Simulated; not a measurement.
**C2H8FNSi: molecular dynamics (part 1 of 2)**

System: C2H8FNSi.
Method: RKS PBE/STO-3G.

It belongs to a series of runs on one base structure; here: dynamics from the start. Figures and captions count atoms from 1; the log counts them from 0 in places.

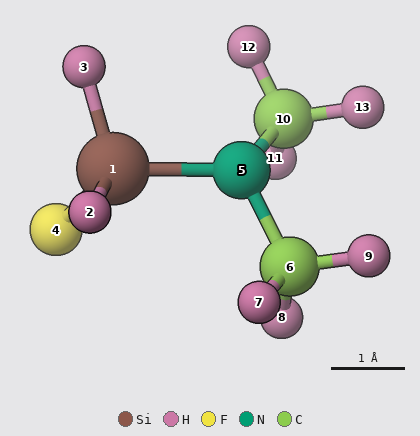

Fig. 1: The starting structure (ball-and-stick view, seen at a tilt; atoms are numbered from 1 in the order of the input). Bond lengths as drawn: C–H 1.11 to 1.12 Å, C–N 1.50 Å, F–Si 1.66 Å, H–Si 1.46 Å and N–Si 1.78 Å.

## Key numbers

```json
{"quantity": "outcome", "value": "finished"}
{"quantity": "mean temperature over the second half", "value": "253 K"}
{"quantity": "trajectory", "value": "100 steps, 25 fs"}
{"quantity": "ensemble", "value": "nvt_nose_hoover"}
{"quantity": "temperature in the input", "value": "500.0 K"}
{"quantity": "time step", "value": "0.25 fs"}
{"quantity": "potential energy (last step)", "value": "−14101.1052 eV"}
{"quantity": "mean-field energy (last step)", "value": "−14101.1052 eV"}
{"quantity": "largest force (length of the vector) (last step)", "value": "1.552 eV/Å"}
{"quantity": "hardware", "value": "1 thread of Arm Neoverse V2, 24 GiB of memory available, shared host"}
{"quantity": "wall time", "value": "3.6 min"}
{"quantity": "peak memory", "value": "0.093 GiB"}
```

## Notes

So short a trajectory is not equilibrated. The temperature stays far from the 500 K of the thermostat over the second half: the run isn't equilibrated.

## Input file
```yaml
crystal:
  periodic: [false, false, false]
  atoms:
    - { symbol: Si, position_ang: [0.040921, -0.056174, 0.002098] }
    - { symbol: H, position_ang: [0.322052, -0.135369, 1.435606] }
    - { symbol: H, position_ang: [1.248471, 0.224439, -0.774445] }
    - { symbol: F, position_ang: [-1.066489, 1.144855, -0.26584] }
    - { symbol: "N", position_ang: [-0.503663, -1.674878, -0.490337] }
    - { symbol: C, position_ang: [-1.648911, -2.253915, 0.283629] }
    - { symbol: H, position_ang: [-1.466013, -2.115045, 1.369606] }
    - { symbol: H, position_ang: [-2.644876, -1.804379, 0.040221] }
    - { symbol: H, position_ang: [-1.723692, -3.34525, 0.081167] }
    - { symbol: C, position_ang: [-0.704733, -1.888623, -1.960309] }
    - { symbol: H, position_ang: [-1.629366, -1.412569, -2.374784] }
    - { symbol: H, position_ang: [0.167752, -1.482594, -2.513403] }
    - { symbol: H, position_ang: [-0.773752, -2.978398, -2.173309] }
basis:
  gaussian: { orbitals: STO-3G }
hamiltonian:
  xc: pbe
md:
  timestep: 0.25
  n_steps: 100
  ensemble: nvt_nose_hoover
  temperature: 500.0
  initial_velocities: maxwell_boltzmann
  seed: 325005
  nose_hoover: { tau: 300.0, chain_length: 5 }
  masses: [{ species: H, mass: 3.016 }]
```

Launched with:
```bash
dft run input.yaml --threads 1 --pin off --max-ram 2048MiB --backend cpu --events-out ev --progress --plain --runs-dir out
```

## The program's output
```
Engine: dft, aarch64-unknown-linux-gnu
Functional definition: PBE
  parameter kappa = 0.804
  parameter beta = 0.06672455060314922
  exchange = pbe_x(kappa = kappa, mu = beta*pi^2/3)
  correlation = pbe_c(beta = beta)
536 factors; integrals over basis functions are off by at most 1.2e-5 eV
mean field evaluation 1: about -14099.3995 eV, gradient 2.5e1 eV
mean field evaluation 2: about -14098.1513 eV, gradient 3.3e1 eV
mean field evaluation 4: about -14101.5036 eV, gradient 6.8e-1 eV
mean field evaluation 8: about -14101.3752 eV, gradient 5.9e-3 eV
mean field -14101.37518918 eV, -518.2159799469 hartree, gradient 2.0e-5 eV, S^2 0.000000; 0 other end points of the search recorded, 0 dependent functions left out
the calculation of the forces begins
reference -14101.37521266 eV, -518.2159808099 hartree; 25, 25 occupied and 12, 12 virtual orbitals, 536 factors
md step     0: t =     0.00 fs  T =   500.0 K  F+E_penalty+E_count = -14101.37518918 eV  E_kin = 0.710930 eV  conserved = -14100.66425918 eV  (21 SCF iters)
these checks for a lower state are left out or cut short: starts, cluster_reference, orbital_swaps, neighbouring_geometries, increment
536 factors; integrals over basis functions are off by at most 1.2e-5 eV
mean field evaluation 16: about -14101.3738 eV, gradient 2.5e-4 eV
mean field -14101.37382324 eV, -518.2159297495 hartree, gradient 1.9e-5 eV, S^2 0.000000; 0 other end points of the search recorded, 0 dependent functions left out
the calculation of the forces begins
reference -14101.37384671 eV, -518.2159306123 hartree; 25, 25 occupied and 12, 12 virtual orbitals, 536 factors
md step     1: t =     0.25 fs  T =   499.0 K  F+E_penalty+E_count = -14101.37382324 eV  E_kin = 0.709566 eV  conserved = -14100.66425754 eV  (19 SCF iters)
[... from here on the SCF iterations and repeated set-up lines of each step are left out, up to the last step ...]
md step     2: t =     0.50 fs  T =   496.2 K  F+E_penalty+E_count = -14101.36981809 eV  E_kin = 0.705565 eV  conserved = -14100.66425265 eV  (19 SCF iters)
md step     3: t =     0.75 fs  T =   491.6 K  F+E_penalty+E_count = -14101.36325191 eV  E_kin = 0.699007 eV  conserved = -14100.66424462 eV  (19 SCF iters)
md step     4: t =     1.00 fs  T =   485.3 K  F+E_penalty+E_count = -14101.35425293 eV  E_kin = 0.690019 eV  conserved = -14100.66423363 eV  (19 SCF iters)
md step     5: t =     1.25 fs  T =   477.4 K  F+E_penalty+E_count = -14101.34299630 eV  E_kin = 0.678776 eV  conserved = -14100.66421998 eV  (19 SCF iters)
md step     6: t =     1.50 fs  T =   468.0 K  F+E_penalty+E_count = -14101.32969964 eV  E_kin = 0.665496 eV  conserved = -14100.66420403 eV  (19 SCF iters)
md step     7: t =     1.75 fs  T =   457.5 K  F+E_penalty+E_count = -14101.31461725 eV  E_kin = 0.650431 eV  conserved = -14100.66418625 eV  (20 SCF iters)
md step     8: t =     2.00 fs  T =   445.8 K  F+E_penalty+E_count = -14101.29803312 eV  E_kin = 0.633867 eV  conserved = -14100.66416716 eV  (20 SCF iters)
md step     9: t =     2.25 fs  T =   433.3 K  F+E_penalty+E_count = -14101.28025279 eV  E_kin = 0.616107 eV  conserved = -14100.66414711 eV  (20 SCF iters)
md step    10: t =     2.50 fs  T =   420.2 K  F+E_penalty+E_count = -14101.26159519 eV  E_kin = 0.597470 eV  conserved = -14100.66412681 eV  (20 SCF iters)
md step    11: t =     2.75 fs  T =   406.7 K  F+E_penalty+E_count = -14101.24238308 eV  E_kin = 0.578278 eV  conserved = -14100.66410678 eV  (20 SCF iters)
md step    12: t =     3.00 fs  T =   393.0 K  F+E_penalty+E_count = -14101.22293406 eV  E_kin = 0.558849 eV  conserved = -14100.66408770 eV  (20 SCF iters)
md step    13: t =     3.25 fs  T =   379.4 K  F+E_penalty+E_count = -14101.20355137 eV  E_kin = 0.539485 eV  conserved = -14100.66407005 eV  (20 SCF iters)
md step    14: t =     3.50 fs  T =   366.0 K  F+E_penalty+E_count = -14101.18451571 eV  E_kin = 0.520466 eV  conserved = -14100.66405437 eV  (20 SCF iters)
md step    15: t =     3.75 fs  T =   353.1 K  F+E_penalty+E_count = -14101.16607751 eV  E_kin = 0.502042 eV  conserved = -14100.66404090 eV  (20 SCF iters)
md step    16: t =     4.00 fs  T =   340.7 K  F+E_penalty+E_count = -14101.14845118 eV  E_kin = 0.484428 eV  conserved = -14100.66403000 eV  (20 SCF iters)
md step    17: t =     4.25 fs  T =   329.0 K  F+E_penalty+E_count = -14101.13181024 eV  E_kin = 0.467796 eV  conserved = -14100.66402186 eV  (19 SCF iters)
md step    18: t =     4.50 fs  T =   318.1 K  F+E_penalty+E_count = -14101.11628435 eV  E_kin = 0.452277 eV  conserved = -14100.66401654 eV  (19 SCF iters)
md step    19: t =     4.75 fs  T =   308.0 K  F+E_penalty+E_count = -14101.10195821 eV  E_kin = 0.437956 eV  conserved = -14100.66401404 eV  (19 SCF iters)
md step    20: t =     5.00 fs  T =   298.8 K  F+E_penalty+E_count = -14101.08887217 eV  E_kin = 0.424871 eV  conserved = -14100.66401432 eV  (20 SCF iters)
md step    21: t =     5.25 fs  T =   290.5 K  F+E_penalty+E_count = -14101.07702394 eV  E_kin = 0.413023 eV  conserved = -14100.66401688 eV  (24 SCF iters)
md step    22: t =     5.50 fs  T =   283.0 K  F+E_penalty+E_count = -14101.06637306 eV  E_kin = 0.402369 eV  conserved = -14100.66402156 eV  (20 SCF iters)
md step    23: t =     5.75 fs  T =   276.3 K  F+E_penalty+E_count = -14101.05684543 eV  E_kin = 0.392838 eV  conserved = -14100.66402816 eV  (20 SCF iters)
md step    24: t =     6.00 fs  T =   270.3 K  F+E_penalty+E_count = -14101.04833857 eV  E_kin = 0.384326 eV  conserved = -14100.66403591 eV  (20 SCF iters)
md step    25: t =     6.25 fs  T =   264.9 K  F+E_penalty+E_count = -14101.04072917 eV  E_kin = 0.376710 eV  conserved = -14100.66404459 eV  (20 SCF iters)
md step    26: t =     6.50 fs  T =   260.1 K  F+E_penalty+E_count = -14101.03387904 eV  E_kin = 0.369854 eV  conserved = -14100.66405372 eV  (20 SCF iters)
md step    27: t =     6.75 fs  T =   255.7 K  F+E_penalty+E_count = -14101.02764235 eV  E_kin = 0.363612 eV  conserved = -14100.66406290 eV  (20 SCF iters)
md step    28: t =     7.00 fs  T =   251.7 K  F+E_penalty+E_count = -14101.02187207 eV  E_kin = 0.357836 eV  conserved = -14100.66407173 eV  (20 SCF iters)
md step    29: t =     7.25 fs  T =   247.8 K  F+E_penalty+E_count = -14101.01642628 eV  E_kin = 0.352386 eV  conserved = -14100.66407989 eV  (20 SCF iters)
md step    30: t =     7.50 fs  T =   244.1 K  F+E_penalty+E_count = -14101.01117366 eV  E_kin = 0.347130 eV  conserved = -14100.66408708 eV  (20 SCF iters)
md step    31: t =     7.75 fs  T =   240.5 K  F+E_penalty+E_count = -14101.00599844 eV  E_kin = 0.341953 eV  conserved = -14100.66409302 eV  (20 SCF iters)
md step    32: t =     8.00 fs  T =   236.8 K  F+E_penalty+E_count = -14101.00080442 eV  E_kin = 0.336758 eV  conserved = -14100.66409757 eV  (20 SCF iters)
md step    33: t =     8.25 fs  T =   233.1 K  F+E_penalty+E_count = -14100.99551797 eV  E_kin = 0.331473 eV  conserved = -14100.66410053 eV  (20 SCF iters)
md step    34: t =     8.50 fs  T =   229.3 K  F+E_penalty+E_count = -14100.99009044 eV  E_kin = 0.326049 eV  conserved = -14100.66410184 eV  (20 SCF iters)
md step    35: t =     8.75 fs  T =   225.4 K  F+E_penalty+E_count = -14100.98449923 eV  E_kin = 0.320463 eV  conserved = -14100.66410150 eV  (20 SCF iters)
md step    36: t =     9.00 fs  T =   221.3 K  F+E_penalty+E_count = -14100.97874811 eV  E_kin = 0.314718 eV  conserved = -14100.66409955 eV  (20 SCF iters)
md step    37: t =     9.25 fs  T =   217.2 K  F+E_penalty+E_count = -14100.97286663 eV  E_kin = 0.308845 eV  conserved = -14100.66409617 eV  (20 SCF iters)
md step    38: t =     9.50 fs  T =   213.0 K  F+E_penalty+E_count = -14100.96690815 eV  E_kin = 0.302897 eV  conserved = -14100.66409135 eV  (20 SCF iters)
md step    39: t =     9.75 fs  T =   208.8 K  F+E_penalty+E_count = -14100.96094774 eV  E_kin = 0.296948 eV  conserved = -14100.66408529 eV  (20 SCF iters)
md step    40: t =    10.00 fs  T =   204.7 K  F+E_penalty+E_count = -14100.95507885 eV  E_kin = 0.291091 eV  conserved = -14100.66407839 eV  (20 SCF iters)
md step    41: t =    10.25 fs  T =   200.7 K  F+E_penalty+E_count = -14100.94940892 eV  E_kin = 0.285434 eV  conserved = -14100.66407094 eV  (20 SCF iters)
md step    42: t =    10.50 fs  T =   197.0 K  F+E_penalty+E_count = -14100.94405485 eV  E_kin = 0.280094 eV  conserved = -14100.66406321 eV  (20 SCF iters)
md step    43: t =    10.75 fs  T =   193.5 K  F+E_penalty+E_count = -14100.93913790 eV  E_kin = 0.275190 eV  conserved = -14100.66405555 eV  (20 SCF iters)
md step    44: t =    11.00 fs  T =   190.5 K  F+E_penalty+E_count = -14100.93477830 eV  E_kin = 0.270844 eV  conserved = -14100.66404831 eV  (20 SCF iters)
md step    45: t =    11.25 fs  T =   187.9 K  F+E_penalty+E_count = -14100.93108973 eV  E_kin = 0.267168 eV  conserved = -14100.66404180 eV  (23 SCF iters)
md step    46: t =    11.50 fs  T =   185.9 K  F+E_penalty+E_count = -14100.92817410 eV  E_kin = 0.264264 eV  conserved = -14100.66403633 eV  (20 SCF iters)
md step    47: t =    11.75 fs  T =   184.4 K  F+E_penalty+E_count = -14100.92610690 eV  E_kin = 0.262217 eV  conserved = -14100.66402235 eV  (20 SCF iters)
md step    48: t =    12.00 fs  T =   183.6 K  F+E_penalty+E_count = -14100.92497248 eV  E_kin = 0.261092 eV  conserved = -14100.66401983 eV  (20 SCF iters)
md step    49: t =    12.25 fs  T =   183.5 K  F+E_penalty+E_count = -14100.92480100 eV  E_kin = 0.260929 eV  conserved = -14100.66401849 eV  (20 SCF iters)
md step    50: t =    12.50 fs  T =   184.1 K  F+E_penalty+E_count = -14100.92560771 eV  E_kin = 0.261742 eV  conserved = -14100.66401927 eV  (20 SCF iters)
md step    51: t =    12.75 fs  T =   185.3 K  F+E_penalty+E_count = -14100.92737929 eV  E_kin = 0.263518 eV  conserved = -14100.66402178 eV  (20 SCF iters)
md step    52: t =    13.00 fs  T =   187.2 K  F+E_penalty+E_count = -14100.93007584 eV  E_kin = 0.266218 eV  conserved = -14100.66402592 eV  (20 SCF iters)
md step    53: t =    13.25 fs  T =   189.7 K  F+E_penalty+E_count = -14100.93363184 eV  E_kin = 0.269776 eV  conserved = -14100.66403153 eV  (20 SCF iters)
md step    54: t =    13.50 fs  T =   192.8 K  F+E_penalty+E_count = -14100.93795867 eV  E_kin = 0.274105 eV  conserved = -14100.66403837 eV  (20 SCF iters)
md step    55: t =    13.75 fs  T =   196.3 K  F+E_penalty+E_count = -14100.94294817 eV  E_kin = 0.279095 eV  conserved = -14100.66404621 eV  (20 SCF iters)
md step    56: t =    14.00 fs  T =   200.2 K  F+E_penalty+E_count = -14100.94847680 eV  E_kin = 0.284624 eV  conserved = -14100.66405472 eV  (19 SCF iters)
md step    57: t =    14.25 fs  T =   204.4 K  F+E_penalty+E_count = -14100.95441048 eV  E_kin = 0.290559 eV  conserved = -14100.66406358 eV  (19 SCF iters)
md step    58: t =    14.50 fs  T =   208.7 K  F+E_penalty+E_count = -14100.96060964 eV  E_kin = 0.296759 eV  conserved = -14100.66407248 eV  (20 SCF iters)
md step    59: t =    14.75 fs  T =   213.2 K  F+E_penalty+E_count = -14100.96693434 eV  E_kin = 0.303085 eV  conserved = -14100.66408110 eV  (20 SCF iters)
md step    60: t =    15.00 fs  T =   217.6 K  F+E_penalty+E_count = -14100.97324917 eV  E_kin = 0.309403 eV  conserved = -14100.66408914 eV  (20 SCF iters)
md step    61: t =    15.25 fs  T =   222.0 K  F+E_penalty+E_count = -14100.97942799 eV  E_kin = 0.315586 eV  conserved = -14100.66409655 eV  (20 SCF iters)
md step    62: t =    15.50 fs  T =   226.1 K  F+E_penalty+E_count = -14100.98535722 eV  E_kin = 0.321521 eV  conserved = -14100.66410275 eV  (20 SCF iters)
md step    63: t =    15.75 fs  T =   230.1 K  F+E_penalty+E_count = -14100.99094031 eV  E_kin = 0.327111 eV  conserved = -14100.66410778 eV  (20 SCF iters)
md step    64: t =    16.00 fs  T =   233.7 K  F+E_penalty+E_count = -14100.99609955 eV  E_kin = 0.332279 eV  conserved = -14100.66411145 eV  (20 SCF iters)
md step    65: t =    16.25 fs  T =   237.0 K  F+E_penalty+E_count = -14101.00078782 eV  E_kin = 0.336969 eV  conserved = -14100.66412324 eV  (20 SCF iters)
md step    66: t =    16.50 fs  T =   239.9 K  F+E_penalty+E_count = -14101.00495162 eV  E_kin = 0.341146 eV  conserved = -14100.66412410 eV  (20 SCF iters)
md step    67: t =    16.75 fs  T =   242.5 K  F+E_penalty+E_count = -14101.00858849 eV  E_kin = 0.344797 eV  conserved = -14100.66412355 eV  (20 SCF iters)
md step    68: t =    17.00 fs  T =   244.7 K  F+E_penalty+E_count = -14101.01170864 eV  E_kin = 0.347933 eV  conserved = -14100.66412170 eV  (20 SCF iters)
md step    69: t =    17.25 fs  T =   246.6 K  F+E_penalty+E_count = -14101.01434321 eV  E_kin = 0.350586 eV  conserved = -14100.66411863 eV  (24 SCF iters)
md step    70: t =    17.50 fs  T =   248.1 K  F+E_penalty+E_count = -14101.01654271 eV  E_kin = 0.352805 eV  conserved = -14100.66411449 eV  (20 SCF iters)
md step    71: t =    17.75 fs  T =   249.4 K  F+E_penalty+E_count = -14101.01837452 eV  E_kin = 0.354657 eV  conserved = -14100.66410947 eV  (20 SCF iters)
md step    72: t =    18.00 fs  T =   250.5 K  F+E_penalty+E_count = -14101.01992008 eV  E_kin = 0.356224 eV  conserved = -14100.66410378 eV  (20 SCF iters)
md step    73: t =    18.25 fs  T =   251.5 K  F+E_penalty+E_count = -14101.02127138 eV  E_kin = 0.357597 eV  conserved = -14100.66409765 eV  (20 SCF iters)
md step    74: t =    18.50 fs  T =   252.4 K  F+E_penalty+E_count = -14101.02252723 eV  E_kin = 0.358876 eV  conserved = -14100.66409135 eV  (20 SCF iters)
md step    75: t =    18.75 fs  T =   253.3 K  F+E_penalty+E_count = -14101.02378908 eV  E_kin = 0.360161 eV  conserved = -14100.66408515 eV  (20 SCF iters)
md step    76: t =    19.00 fs  T =   254.3 K  F+E_penalty+E_count = -14101.02515679 eV  E_kin = 0.361551 eV  conserved = -14100.66407931 eV  (20 SCF iters)
md step    77: t =    19.25 fs  T =   255.4 K  F+E_penalty+E_count = -14101.02672434 eV  E_kin = 0.363141 eV  conserved = -14100.66407410 eV  (20 SCF iters)
md step    78: t =    19.50 fs  T =   256.7 K  F+E_penalty+E_count = -14101.02857612 eV  E_kin = 0.365015 eV  conserved = -14100.66407020 eV  (20 SCF iters)
md step    79: t =    19.75 fs  T =   258.3 K  F+E_penalty+E_count = -14101.03078134 eV  E_kin = 0.367241 eV  conserved = -14100.66406696 eV  (20 SCF iters)
md step    80: t =    20.00 fs  T =   260.1 K  F+E_penalty+E_count = -14101.03339339 eV  E_kin = 0.369873 eV  conserved = -14100.66406500 eV  (20 SCF iters)
md step    81: t =    20.25 fs  T =   262.3 K  F+E_penalty+E_count = -14101.03644531 eV  E_kin = 0.372945 eV  conserved = -14100.66406438 eV  (20 SCF iters)
md step    82: t =    20.50 fs  T =   264.8 K  F+E_penalty+E_count = -14101.03994869 eV  E_kin = 0.376466 eV  conserved = -14100.66406520 eV  (20 SCF iters)
md step    83: t =    20.75 fs  T =   267.6 K  F+E_penalty+E_count = -14101.04389245 eV  E_kin = 0.380428 eV  conserved = -14100.66406735 eV  (20 SCF iters)
md step    84: t =    21.00 fs  T =   270.6 K  F+E_penalty+E_count = -14101.04824349 eV  E_kin = 0.384795 eV  conserved = -14100.66407091 eV  (20 SCF iters)
md step    85: t =    21.25 fs  T =   273.9 K  F+E_penalty+E_count = -14101.05294736 eV  E_kin = 0.389515 eV  conserved = -14100.66407571 eV  (20 SCF iters)
md step    86: t =    21.50 fs  T =   277.5 K  F+E_penalty+E_count = -14101.05793047 eV  E_kin = 0.394513 eV  conserved = -14100.66408133 eV  (20 SCF iters)
md step    87: t =    21.75 fs  T =   281.1 K  F+E_penalty+E_count = -14101.06310391 eV  E_kin = 0.399702 eV  conserved = -14100.66408786 eV  (20 SCF iters)
md step    88: t =    22.00 fs  T =   284.8 K  F+E_penalty+E_count = -14101.06836625 eV  E_kin = 0.404979 eV  conserved = -14100.66409488 eV  (20 SCF iters)
md step    89: t =    22.25 fs  T =   288.5 K  F+E_penalty+E_count = -14101.07360865 eV  E_kin = 0.410237 eV  conserved = -14100.66410207 eV  (20 SCF iters)
md step    90: t =    22.50 fs  T =   292.1 K  F+E_penalty+E_count = -14101.07871954 eV  E_kin = 0.415364 eV  conserved = -14100.66410911 eV  (20 SCF iters)
md step    91: t =    22.75 fs  T =   295.6 K  F+E_penalty+E_count = -14101.08358953 eV  E_kin = 0.420251 eV  conserved = -14100.66411562 eV  (20 SCF iters)
md step    92: t =    23.00 fs  T =   298.8 K  F+E_penalty+E_count = -14101.08811664 eV  E_kin = 0.424797 eV  conserved = -14100.66412145 eV  (20 SCF iters)
md step    93: t =    23.25 fs  T =   301.7 K  F+E_penalty+E_count = -14101.09221047 eV  E_kin = 0.428911 eV  conserved = -14100.66412626 eV  (23 SCF iters)
md step    94: t =    23.50 fs  T =   304.2 K  F+E_penalty+E_count = -14101.09579663 eV  E_kin = 0.432518 eV  conserved = -14100.66412983 eV  (20 SCF iters)
md step    95: t =    23.75 fs  T =   306.3 K  F+E_penalty+E_count = -14101.09882010 eV  E_kin = 0.435565 eV  conserved = -14100.66413200 eV  (20 SCF iters)
md step    96: t =    24.00 fs  T =   308.1 K  F+E_penalty+E_count = -14101.10124788 eV  E_kin = 0.438018 eV  conserved = -14100.66413267 eV  (20 SCF iters)
md step    97: t =    24.25 fs  T =   309.4 K  F+E_penalty+E_count = -14101.10307060 eV  E_kin = 0.439868 eV  conserved = -14100.66413179 eV  (20 SCF iters)
md step    98: t =    24.50 fs  T =   310.2 K  F+E_penalty+E_count = -14101.10430291 eV  E_kin = 0.441130 eV  conserved = -14100.66412905 eV  (21 SCF iters)
md step    99: t =    24.75 fs  T =   310.7 K  F+E_penalty+E_count = -14101.10498436 eV  E_kin = 0.441842 eV  conserved = -14100.66412522 eV  (21 SCF iters)
these checks for a lower state are left out or cut short: starts, cluster_reference, orbital_swaps, neighbouring_geometries, increment
536 factors; integrals over basis functions are off by at most 3.6e-5 eV
mean field -14101.10517590 eV, -518.2060571420 hartree, gradient 1.1e-5 eV, S^2 0.000000; 0 other end points of the search recorded, 0 dependent functions left out
the calculation of the forces begins
reference -14101.10519914 eV, -518.2060579961 hartree; 25, 25 occupied and 12, 12 virtual orbitals, 536 factors
536 factors; integrals over basis functions are off by at most 3.6e-5 eV
mean field -14101.10517590 eV, -518.2060571420 hartree, gradient 1.1e-5 eV, S^2 0.000000; 1 other end points of the search recorded, 0 dependent functions left out
the calculation of the forces begins
reference -14101.10519914 eV, -518.2060579961 hartree; 25, 25 occupied and 12, 12 virtual orbitals, 536 factors
md step   100: t =    25.00 fs  T =   310.9 K  F+E_penalty+E_count = -14101.10517590 eV  E_kin = 0.442066 eV  conserved = -14100.66412011 eV  (23 SCF iters)
```
